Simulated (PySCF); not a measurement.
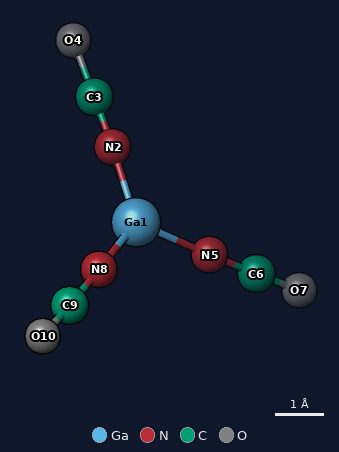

GaC3N3O3, before the relaxation. Style: ball-and-stick. Shown at a tilt.

The start comes from GFN2-xTB. Its atoms were then displaced at random by about 0.03 Å.

The calculation used PySCF, PBE0-D3(BJ)/def2-SVP geometry optimisation, gas phase.

```xyz
10

Ga    0.0545   -0.0755    0.0063
N     1.7704    0.0029   -0.0197
C     2.9228   -0.0128   -0.0360
O     4.2332   -0.0143   -0.0186
N    -0.9270    1.5260   -0.0309
C    -1.4987    2.6133   -0.0017
O    -2.0123    3.6010    0.0107
N    -0.8478   -1.5416   -0.0281
C    -1.4973   -2.5776    0.0669
O    -2.0731   -3.5981    0.0556
```

### Predict the outcome.

The energy falls by 134.2 kJ/mol in 11 geometry steps. The largest moves after the best rigid fit, 0.11 Å, are those of Ga1 and O4. Largest moves by element: Ga 0.11 Å, O 0.10 Å, C 0.07 Å, N 0.06 Å. Near-neighbour distances that change, for instance: C3–O4 1.310 → 1.166 Å, Ga1–N5 1.879 → 1.790 Å, Ga1–N2 1.718 → 1.790 Å, C6–O7 1.113 → 1.166 Å. Among the angles between lasting bonds that change: N8–C9–O10 174.3° → 179.7°, N2–Ga1–N8 124.2° → 120.2°, N5–Ga1–N8 116.9° → 120.2°.

History of the run:

```
step  E − E(0), kJ/mol
   0              0.00
   1           -130.98
   2           -130.40
   3           -133.40
   4           -134.01
   5           -134.11
   6           -134.13
   7           -134.13
   8           -134.14
   9           -134.15
  10           -134.17
  11           -134.19
```

The structure at the end:

```xyz
10

Ga   -0.0253   -0.0145   -0.0244
N     1.7644    0.0188   -0.0280
C     2.9637   -0.0009   -0.0197
O     4.1296   -0.0146   -0.0124
N    -0.9402    1.5236   -0.0292
C    -1.4441    2.6119   -0.0019
O    -1.9438    3.6652    0.0214
N    -0.8952   -1.5782   -0.0283
C    -1.4652   -2.6316    0.0353
O    -2.0192   -3.6564    0.0916
```

After the run, drawn alike:

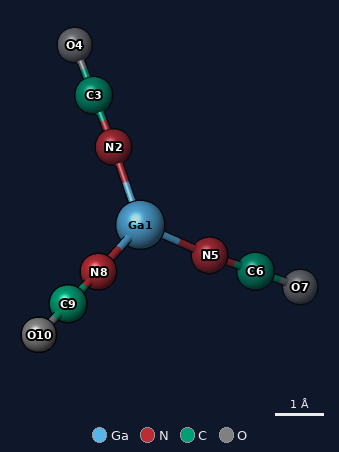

Run time: the PBE0-D3(BJ)/def2-SVP geometry optimisation behind this (10 atoms in its input) took 2.3 min (wall time) on one thread of Arm Neoverse V2, with a peak memory of 0.61 GiB. The host was shared with other jobs, which can slow a run.
